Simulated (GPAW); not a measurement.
# Where the electrons go in BaO

BaO (space group P6₃/mmc, No. 194), with a = 3.856 Å and c = 6.811 Å. Plotted is the density by PBE in GPAW (a 550 eV cutoff and 6 × 6 × 3 k-points) minus the superposed densities of free spherical atoms, in a plane that holds the shortest Ba–O distance. The cell and the atoms were relaxed with PBE first. Red marks more electrons than in the free atoms, blue fewer; grey discs hide the 0.65 Å about each nucleus in or near the plane.

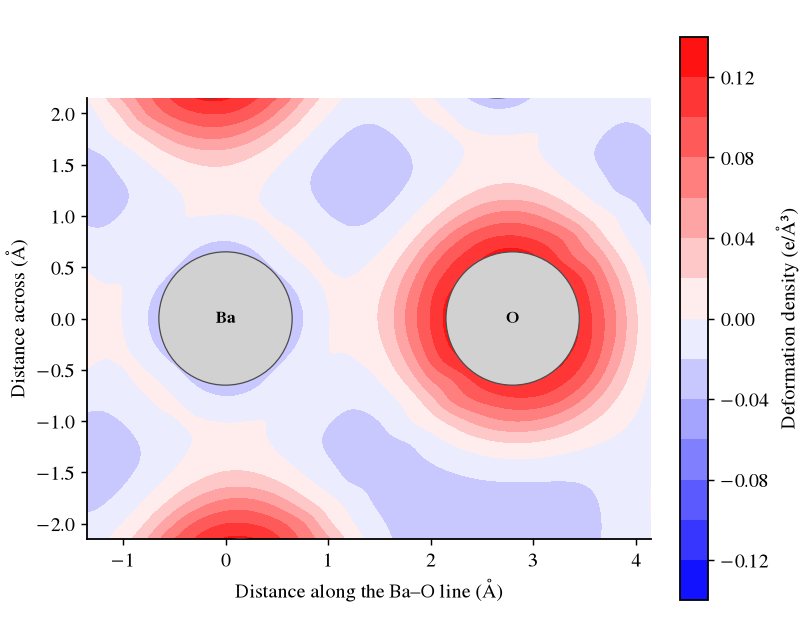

Ba and O are 2.80 Å apart. Halfway between them the deformation density is 0.013 e/Å³. Hardly any density gathers halfway, as is usual where the bonding is mostly ionic. Summed over the region nearest to each atom, the charges are O −0.34 e and Ba +0.34 e (positive: electrons lost). Charges counted in this way are much smaller than oxidation numbers. In the whole cell, more than half an ångström from the nuclei, the deformation density runs from −0.047 to 0.150 e/Å³. BaO normally takes another structure (Fm3̄m).

Values given without a source come from calculations.

Measured cost: 15 s on 4 MPI ranks of Arm Neoverse N1, shared host (GPAW, SCF and density, PBE, BaO, 4 atoms, k-mesh 6×6×3, cutoff 550 eV).
